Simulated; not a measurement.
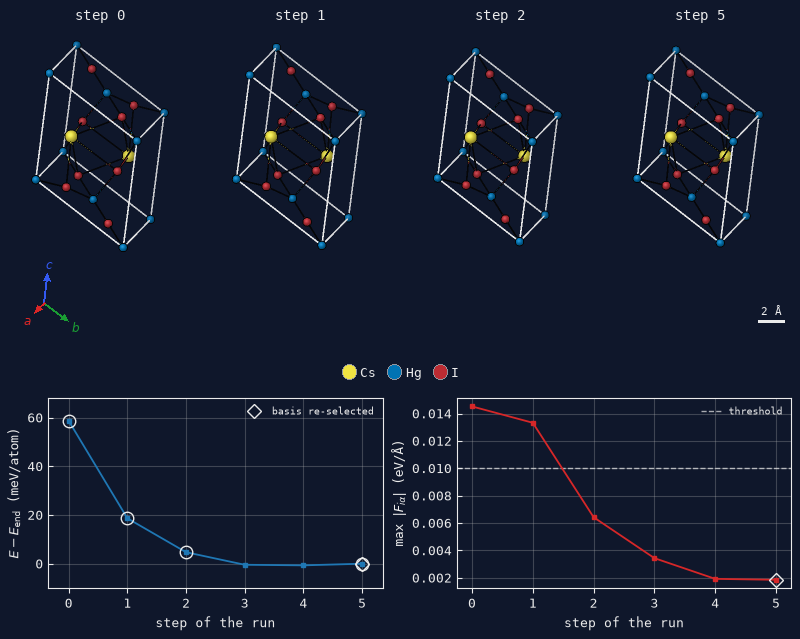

Frames of a relaxation of crystalline CsHgI$_{3}$ (built on the SrTiO3-140 type type), marked on the history of the run. The picture is a ball-and-stick view of the cell of the calculation, seen slightly off an axis.

Level of theory: DFT, PBEsol, plane waves, PAW. (plane-wave cutoff 420 eV; k-point mesh 4 × 4 × 4; occupations fermi dirac; smearing width 0.03 eV; no spin polarisation; cell and atoms relaxed; force threshold 0.01 eV/Å; at most 120 steps)

Q: What happens along the run?

A: No atom moves by more than 0.005 Å relative to the cell. The drawn cell changes as follows: a = b = c 8.808 → 8.373 Å (−4.9 %), α 120.2° → 120.3°, β 120.2° → 120.3°, γ 89.7° → 89.6°; the volume changes by −14.2 %. Near-neighbour distances that change, for instance: Cs–I 4.591 → 4.362 Å, Cs–I 4.394 → 4.171 Å, Cs–I 4.224 → 4.018 Å, Hg–I 3.118 → 2.959 Å. The space group stays I4/mcm (No. 140). The energy falls by 58.7 meV per atom in 4 accepted moves (5 points after the start). Largest force component: 0.015 eV/Å at the start, 0.0019 eV/Å at the end. The pressure goes from −2.29 to −0.02 GPa. The SCF was repeated once at an unchanged geometry on a basis and grid sized afresh for the cell, which shifted the energy by 0.7 meV per atom at most. From step 0 to 1: volume −6.8 %, energy −40.0 meV per atom. From step 1 to 2: volume −11.9 %, energy −13.9 meV per atom. From step 2 to 5: volume +4.4 %, energy −4.7 meV per atom.

The PBEsol relaxation behind this (10 atoms in its input) took 2.3 min on 4 threads of Intel Xeon at 2.5 GHz (Skylake/Cascade Lake), with a peak memory of 1.5 GiB. Command: `dft run input.yaml --threads 4 --pin off --max-ram 4608MiB --backend cpu --events-out ev --progress --plain --runs-dir out`. The host was shared, so the time is rough. The program was a development build.
